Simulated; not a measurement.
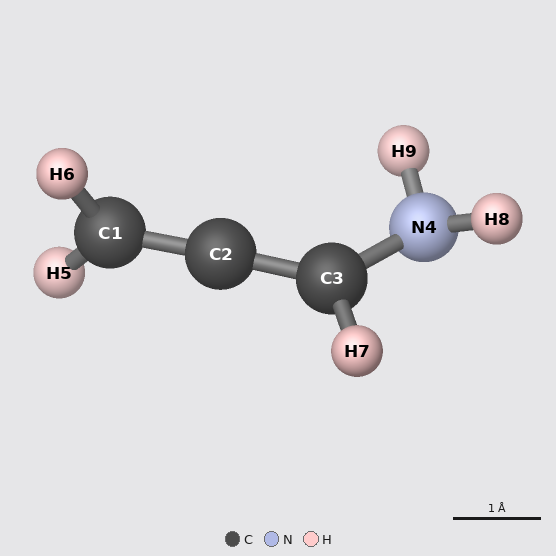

Numbered structure. Computed geometry: PBE-D4/def2-SVP optimisation. No frequency run is at hand to confirm it as a minimum.

Which atoms are bonded, and how long are the bonds?

```
 bond  length (Å)
C1–C2       1.319
C1–H5       1.107
C1–H6       1.107
C2–C3       1.328
C3–N4       1.404
C3–H7       1.106
N4–H8       1.024
N4–H9       1.024
```

Time and hardware: the calculation behind this (9 atoms in its input) took 13 s of wall time on 2 threads of Arm Neoverse V2. The host was shared, so the time is rough. The program was a development build.
